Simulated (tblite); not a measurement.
## GeBOF₅: geometry relaxation (part 1 of 2)

- system: GeBOF₅
- method: GFN2-xTB geometry optimisation, gas phase (tblite 0.8.0)

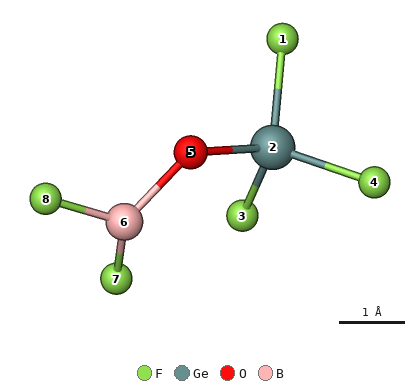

Figure 1. The structure as given in the input (ball-and-stick view, seen at a tilt; atoms are numbered from 1 in the order of the input). Sticks mark near contacts. Bond lengths as drawn: B–F 1.41 to 1.43 Å, B–O 1.49 Å, F–Ge 1.76 to 1.79 Å and Ge–O 1.85 Å.

## Input file
```
{"job": {"kind": "relax", "xc": "GFN2-xTB", "basis": "xTB"}, "charge": 0, "multiplicity": 1}
F     -1.421717     1.550246    -0.186597
Ge    -0.222632     0.225683    -0.189907
F     -1.003498    -1.283735     0.272692
F      0.449032     0.048058    -1.832799
O      1.146886     0.618357     0.993564
B      1.771492    -0.363958     1.930655
F      1.114513    -1.602887     2.049964
F      2.331880     0.160829     3.134521
```

The first line tells a small driver script what to run in tblite; the rest is the geometry in Å.

Machine: 1 CPU thread, shared host.

Launch command:
```bash
OMP_NUM_THREADS=1 python <driver script> task.json out
```

## What the program printed
```
step      E/eV     max force
  0    -846.77050    3.911
  1    -847.42921    2.817
  2    -847.86237    2.805
  3    -848.02568    1.184
  4    -848.12287    0.719
  5    -848.17463    0.764
  6    -848.18861    0.488
  7    -848.20604    0.303
  8    -848.21349    0.291
  9    -848.22525    0.211
 10    -848.22875    0.175
 11    -848.23428    0.331
 12    -848.24093    0.452
 13    -848.24844    0.390
 14    -848.25325    0.184
 15    -848.25598    0.153
 16    -848.25801    0.173
 17    -848.26121    0.279
 18    -848.26534    0.294
 19    -848.26955    0.186
 20    -848.27326    0.264
 21    -848.27730    0.277
 22    -848.28129    0.241
 23    -848.28389    0.164
 24    -848.28502    0.084
 25    -848.28567    0.095
 26    -848.28654    0.130
 27    -848.28761    0.149
 28    -848.28846    0.091
 29    -848.28881    0.046
 30    -848.28895    0.039
 31    -848.28909    0.049
 32    -848.28921    0.045
 33    -848.28931    0.028
 34    -848.28939    0.036
 35    -848.28949    0.039
 36    -848.28960    0.043
 37    -848.28969    0.029
 38    -848.28973    0.011
 39    -848.28974    0.013
 40    -848.28974    0.008
 41    -848.28975    0.006
```

## Trajectory as extended XYZ (Å, eV, eV/Å), 42 frames, from step=0 to step=41
```
8
Properties=species:S:1:pos:R:3:forces:R:3 step=0 energy=-846.77050
F    -1.4217    1.5502   -0.1866    0.8580  -0.8700   0.0250
Ge   -0.2226    0.2257   -0.1899    0.6400   0.1530   0.5140
F    -1.0035   -1.2837    0.2727    0.2190   0.7330  -0.3540
F     0.4490    0.0481   -1.8328   -0.4010   0.1310   0.9600
O     1.1469    0.6184    0.9936    0.8340  -2.7090   1.0990
B     1.7715   -0.3640    1.9307   -3.1980   1.5180   1.6250
F     1.1145   -1.6029    2.0500    2.0390   2.5590  -0.4020
F     2.3319    0.1608    3.1345   -0.9910  -1.5150  -3.4670
8
Properties=species:S:1:pos:R:3:forces:R:3 step=1 energy=-847.42921
F    -1.4095    1.5378   -0.1862    0.8110  -0.7820   0.0470
Ge   -0.2135    0.2279   -0.1826    0.7020   0.0500   0.5430
F    -1.0004   -1.2733    0.2676    0.1890   0.6790  -0.3240
F     0.4433    0.0499   -1.8191   -0.3560   0.1400   0.9050
O     1.1588    0.5797    1.0093    0.3170  -1.8410   0.5740
B     1.7258   -0.3423    1.9539   -2.4060   1.2600   0.7480
F     1.1436   -1.5663    2.0442    1.3110   1.3930  -0.2100
F     2.3177    0.1392    3.0850   -0.5690  -0.8990  -2.2850
8
Properties=species:S:1:pos:R:3:forces:R:3 step=2 energy=-847.86237
F    -1.3725    1.5021   -0.1841    0.6700  -0.5320   0.1120
Ge   -0.1817    0.2303   -0.1579    0.6410  -0.1410   0.4690
F    -0.9917   -1.2423    0.2528    0.1110   0.4970  -0.2240
F     0.4270    0.0563   -1.7778   -0.1930   0.1460   0.7040
O     1.1742    0.4942    1.0364   -1.3730   1.2950  -2.0750
B     1.6149   -0.2845    1.9896   -1.0960  -0.3130  -0.8310
F     1.2047   -1.5007    2.0343   -0.4170  -2.0890   0.0910
F     2.2910    0.0971    2.9788    1.6580   1.1360   1.7540
8
Properties=species:S:1:pos:R:3:forces:R:3 step=3 energy=-848.02568
F    -1.3681    1.4990   -0.1831    0.6700  -0.5360   0.1130
Ge   -0.1774    0.2289   -0.1549    0.4250  -0.0820   0.2810
F    -0.9911   -1.2393    0.2515    0.1170   0.4730  -0.2070
F     0.4261    0.0573   -1.7734   -0.1800   0.1360   0.6820
O     1.1596    0.5126    1.0135   -0.7610   0.2970  -0.8570
B     1.6102   -0.2916    1.9798   -0.5020   0.2220   0.2000
F     1.1970   -1.5254    2.0357   -0.0110  -0.7930   0.0240
F     2.3097    0.1111    3.0030    0.2420   0.2840  -0.2370
8
Properties=species:S:1:pos:R:3:forces:R:3 step=4 energy=-848.12287
F    -1.3475    1.4818   -0.1802    0.5740  -0.4140   0.1260
Ge   -0.1626    0.2270   -0.1444    0.0960  -0.0850   0.0240
F    -0.9873   -1.2240    0.2447    0.0750   0.3440  -0.1480
F     0.4197    0.0614   -1.7519   -0.0910   0.1140   0.5150
O     1.1407    0.5137    0.9904   -0.3690  -0.0170  -0.1020
B     1.5809   -0.2820    1.9854   -0.2430  -0.0680   0.1360
F     1.2031   -1.5416    2.0351    0.0830  -0.0610  -0.0010
F     2.3190    0.1164    2.9930   -0.1240   0.1870  -0.5510
8
Properties=species:S:1:pos:R:3:forces:R:3 step=5 energy=-848.17463
F    -1.3140    1.4550   -0.1746    0.3260  -0.1340   0.1340
Ge   -0.1455    0.2237   -0.1331   -0.2850  -0.1180  -0.2420
F    -0.9817   -1.2008    0.2343   -0.0410   0.0820  -0.0570
F     0.4111    0.0679   -1.7188    0.0720   0.0700   0.1450
O     1.1176    0.5079    0.9701    0.0550  -0.0880   0.5870
B     1.5375   -0.2735    1.9923    0.3030  -0.1600   0.0490
F     1.2153   -1.5513    2.0336   -0.0340   0.1740   0.0140
F     2.3257    0.1238    2.9682   -0.3970   0.1740  -0.6290
8
Properties=species:S:1:pos:R:3:forces:R:3 step=6 energy=-848.18861
F    -1.3065    1.4507   -0.1723    0.2360  -0.0460   0.1250
Ge   -0.1475    0.2217   -0.1351   -0.1230  -0.1050  -0.0900
F    -0.9818   -1.1976    0.2325   -0.0830   0.0110  -0.0460
F     0.4112    0.0695   -1.7138    0.1020   0.0570   0.0510
O     1.1157    0.5069    0.9753   -0.0540  -0.0520   0.4200
B     1.5371   -0.2750    1.9928    0.1780  -0.1750  -0.1090
F     1.2156   -1.5512    2.0337   -0.0530   0.0730   0.0230
F     2.3220    0.1275    2.9589   -0.2030   0.2380  -0.3740
8
Properties=species:S:1:pos:R:3:forces:R:3 step=7 energy=-848.20604
F    -1.2879    1.4424   -0.1652    0.0400   0.1450   0.1060
Ge   -0.1502    0.2158   -0.1374    0.1640  -0.0780   0.1580
F    -0.9843   -1.1918    0.2281   -0.1630  -0.1380  -0.0230
F     0.4140    0.0736   -1.7039    0.1590   0.0280  -0.1200
O     1.1076    0.5054    0.9890   -0.2520   0.0290   0.0340
B     1.5371   -0.2817    1.9888    0.0120  -0.1220  -0.2250
F     1.2146   -1.5526    2.0346   -0.0690  -0.1440   0.0410
F     2.3150    0.1413    2.9380    0.1100   0.2810   0.0280
8
Properties=species:S:1:pos:R:3:forces:R:3 step=8 energy=-848.21349
F    -1.2796    1.4415   -0.1605   -0.0060   0.1820   0.0960
Ge   -0.1497    0.2121   -0.1368    0.1840  -0.0610   0.1670
F    -0.9879   -1.1918    0.2260   -0.1720  -0.1650  -0.0220
F     0.4178    0.0758   -1.7018    0.1630   0.0180  -0.1320
O     1.1003    0.5060    0.9957   -0.2570   0.0100  -0.0600
B     1.5397   -0.2869    1.9844   -0.0490  -0.0540  -0.1810
F     1.2125   -1.5556    2.0358   -0.0300  -0.1520   0.0440
F     2.3128    0.1516    2.9292    0.1660   0.2230   0.0880
8
Properties=species:S:1:pos:R:3:forces:R:3 step=9 energy=-848.22525
F    -1.2631    1.4438   -0.1488   -0.0290   0.1790   0.0760
Ge   -0.1460    0.2033   -0.1333    0.0390  -0.0300   0.0340
F    -0.9990   -1.1955    0.2214   -0.1420  -0.1520  -0.0360
F     0.4292    0.0804   -1.7003    0.1460   0.0020  -0.0780
O     1.0808    0.5068    1.0083   -0.1470  -0.0680  -0.1170
B     1.5450   -0.2977    1.9739   -0.0990   0.0920   0.0380
F     1.2082   -1.5642    2.0391    0.0860  -0.0420   0.0420
F     2.3109    0.1757    2.9119    0.1470   0.0190   0.0410
8
Properties=species:S:1:pos:R:3:forces:R:3 step=10 energy=-848.22875
F    -1.2586    1.4474   -0.1440   -0.0010   0.1350   0.0680
Ge   -0.1446    0.2001   -0.1320   -0.0870  -0.0300  -0.0660
F    -1.0047   -1.1991    0.2194   -0.1080  -0.1070  -0.0500
F     0.4351    0.0818   -1.7011    0.1250   0.0000  -0.0260
O     1.0729    0.5056    1.0107   -0.0720  -0.0810  -0.0760
B     1.5451   -0.2993    1.9717   -0.0840   0.1000   0.1170
F     1.2085   -1.5669    2.0408    0.1210   0.0270   0.0410
F     2.3123    0.1829    2.9067    0.1060  -0.0440  -0.0090
8
Properties=species:S:1:pos:R:3:forces:R:3 step=11 energy=-848.23428
F    -1.2518    1.4556   -0.1355    0.0460   0.0550   0.0520
Ge   -0.1449    0.1948   -0.1317   -0.2630  -0.0340  -0.1980
F    -1.0154   -1.2066    0.2151   -0.0500  -0.0220  -0.0750
F     0.4466    0.0839   -1.7026    0.0850  -0.0020   0.0550
O     1.0600    0.5014    1.0128    0.0260  -0.0750  -0.0010
B     1.5425   -0.2992    1.9713   -0.0290   0.0820   0.1880
F     1.2122   -1.5696    2.0442    0.1450   0.1000   0.0490
F     2.3169    0.1922    2.8986    0.0400  -0.1030  -0.0680
8
Properties=species:S:1:pos:R:3:forces:R:3 step=12 energy=-848.24093
F    -1.2427    1.4673   -0.1238    0.0780  -0.0260   0.0240
Ge   -0.1499    0.1875   -0.1347   -0.3650  -0.0270  -0.2650
F    -1.0299   -1.2166    0.2081    0.0030   0.0630  -0.1050
F     0.4626    0.0864   -1.7035    0.0350  -0.0060   0.1260
O     1.0440    0.4945    1.0144    0.0830  -0.0600   0.0590
B     1.5372   -0.2969    1.9740    0.0400   0.0460   0.1870
F     1.2202   -1.5714    2.0495    0.1410   0.1360   0.0660
F     2.3245    0.2018    2.8881   -0.0150  -0.1260  -0.0930
8
Properties=species:S:1:pos:R:3:forces:R:3 step=13 energy=-848.24844
F    -1.2300    1.4816   -0.1088    0.0710  -0.0850  -0.0170
Ge   -0.1613    0.1780   -0.1420   -0.3250   0.0030  -0.2160
F    -1.0483   -1.2279    0.1971    0.0320   0.1230  -0.1340
F     0.4833    0.0894   -1.7022   -0.0220  -0.0130   0.1660
O     1.0244    0.4844    1.0160    0.0750  -0.0480   0.0810
B     1.5296   -0.2926    1.9799    0.1130   0.0000   0.1010
F     1.2330   -1.5720    2.0575    0.1070   0.1250   0.0920
F     2.3352    0.2116    2.8746   -0.0510  -0.1040  -0.0730
8
Properties=species:S:1:pos:R:3:forces:R:3 step=14 energy=-848.25325
F    -1.2205    1.4891   -0.0995    0.0180  -0.0700  -0.0460
Ge   -0.1727    0.1721   -0.1491   -0.1640   0.0290  -0.0770
F    -1.0597   -1.2329    0.1873    0.0150   0.1130  -0.1430
F     0.4961    0.0911   -1.6981   -0.0450  -0.0200   0.1370
O     1.0119    0.4769    1.0168    0.0140  -0.0460   0.0510
B     1.5248   -0.2892    1.9847    0.1290  -0.0240  -0.0150
F     1.2435   -1.5710    2.0645    0.0650   0.0650   0.1080
F     2.3425    0.2164    2.8654   -0.0320  -0.0470  -0.0160
8
Properties=species:S:1:pos:R:3:forces:R:3 step=15 energy=-848.25598
F    -1.2150    1.4911   -0.0959   -0.0450  -0.0150  -0.0580
Ge   -0.1808    0.1699   -0.1535   -0.0030   0.0410   0.0530
F    -1.0650   -1.2327    0.1795   -0.0240   0.0660  -0.1360
F     0.5012    0.0916   -1.6928   -0.0400  -0.0240   0.0770
O     1.0054    0.4723    1.0175   -0.0390  -0.0460   0.0060
B     1.5241   -0.2878    1.9865    0.1040  -0.0270  -0.0870
F     1.2501   -1.5698    2.0701    0.0350  -0.0030   0.1080
F     2.3459    0.2181    2.8607    0.0110   0.0080   0.0360
8
Properties=species:S:1:pos:R:3:forces:R:3 step=16 energy=-848.25801
F    -1.2122    1.4921   -0.0945   -0.0900   0.0290  -0.0630
Ge   -0.1866    0.1691   -0.1556    0.1020   0.0490   0.1310
F    -1.0691   -1.2314    0.1715   -0.0570   0.0210  -0.1260
F     0.5040    0.0915   -1.6878   -0.0290  -0.0250   0.0270
O     1.0003    0.4684    1.0184   -0.0580  -0.0440  -0.0220
B     1.5264   -0.2877    1.9860    0.0650  -0.0240  -0.1000
F     1.2550   -1.5692    2.0761    0.0230  -0.0480   0.0970
F     2.3482    0.2197    2.8581    0.0450   0.0420   0.0560
8
Properties=species:S:1:pos:R:3:forces:R:3 step=17 energy=-848.26121
F    -1.2094    1.4955   -0.0930   -0.1300   0.0700  -0.0660
Ge   -0.1949    0.1684   -0.1572    0.1950   0.0600   0.1900
F    -1.0779   -1.2297    0.1556   -0.0950  -0.0320  -0.1070
F     0.5091    0.0909   -1.6796   -0.0180  -0.0240  -0.0300
O     0.9906    0.4611    1.0204   -0.0450  -0.0400  -0.0360
B     1.5323   -0.2884    1.9838    0.0030  -0.0250  -0.0660
F     1.2637   -1.5688    2.0881    0.0180  -0.0880   0.0690
F     2.3526    0.2236    2.8540    0.0730   0.0770   0.0460
8
Properties=species:S:1:pos:R:3:forces:R:3 step=18 energy=-848.26534
F    -1.2075    1.5024   -0.0914   -0.1430   0.0780  -0.0680
Ge   -0.2047    0.1681   -0.1571    0.2170   0.0640   0.1870
F    -1.0932   -1.2286    0.1306   -0.1160  -0.0580  -0.0860
F     0.5170    0.0897   -1.6689   -0.0130  -0.0180  -0.0710
O     0.9759    0.4496    1.0238    0.0170  -0.0300  -0.0090
B     1.5413   -0.2900    1.9804   -0.0630  -0.0340   0.0280
F     1.2769   -1.5694    2.1067    0.0230  -0.1010   0.0260
F     2.3602    0.2308    2.8479    0.0780   0.0990  -0.0070
8
Properties=species:S:1:pos:R:3:forces:R:3 step=19 energy=-848.26955
F    -1.2074    1.5117   -0.0904   -0.1170   0.0450  -0.0640
Ge   -0.2131    0.1686   -0.1544    0.1360   0.0460   0.1040
F    -1.1129   -1.2285    0.1004   -0.0990  -0.0330  -0.0660
F     0.5262    0.0881   -1.6579   -0.0180  -0.0070  -0.0780
O     0.9600    0.4354    1.0285    0.1040  -0.0140   0.0520
B     1.5503   -0.2925    1.9779   -0.0950  -0.0490   0.1530
F     1.2929   -1.5712    2.1284    0.0330  -0.0850  -0.0180
F     2.3700    0.2409    2.8397    0.0550   0.0980  -0.0830
8
Properties=species:S:1:pos:R:3:forces:R:3 step=20 energy=-848.27326
F    -1.2093    1.5202   -0.0911   -0.0680  -0.0080  -0.0530
Ge   -0.2183    0.1701   -0.1502    0.0080   0.0120  -0.0120
F    -1.1321   -1.2281    0.0717   -0.0560   0.0250  -0.0470
F     0.5336    0.0865   -1.6488   -0.0250   0.0050  -0.0620
O     0.9481    0.4221    1.0339    0.1580   0.0080   0.1030
B     1.5562   -0.2956    1.9786   -0.0820  -0.0570   0.2440
F     1.3082   -1.5741    2.1476    0.0370  -0.0630  -0.0420
F     2.3796    0.2514    2.8305    0.0270   0.0780  -0.1310
8
Properties=species:S:1:pos:R:3:forces:R:3 step=21 energy=-848.27730
F    -1.2129    1.5280   -0.0935   -0.0110  -0.0640  -0.0370
Ge   -0.2223    0.1722   -0.1451   -0.1150  -0.0260  -0.1230
F    -1.1524   -1.2264    0.0411   -0.0020   0.0920  -0.0220
F     0.5398    0.0850   -1.6404   -0.0290   0.0200  -0.0380
O     0.9393    0.4085    1.0411    0.1570   0.0220   0.1280
B     1.5596   -0.2998    1.9837   -0.0400  -0.0520   0.2690
F     1.3246   -1.5786    2.1663    0.0340  -0.0380  -0.0430
F     2.3903    0.2638    2.8188    0.0060   0.0460  -0.1340
8
Properties=species:S:1:pos:R:3:forces:R:3 step=22 energy=-848.28129
F    -1.2168    1.5334   -0.0971    0.0320  -0.0990  -0.0190
Ge   -0.2261    0.1740   -0.1409   -0.1630  -0.0490  -0.1710
F    -1.1716   -1.2223    0.0114    0.0360   0.1330   0.0070
F     0.5442    0.0839   -1.6329   -0.0270   0.0320  -0.0240
O     0.9337    0.3959    1.0495    0.0860   0.0140   0.1120
B     1.5600   -0.3047    1.9936    0.0150  -0.0290   0.2050
F     1.3410   -1.5847    2.1832    0.0250  -0.0090  -0.0210
F     2.4015    0.2770    2.8054   -0.0040   0.0060  -0.0890
```

The GFN2-xTB geometry optimisation behind this (8 atoms in its input) took 0.83 s on one thread of Arm Neoverse V1. The machine was shared with other jobs, which can slow a run.
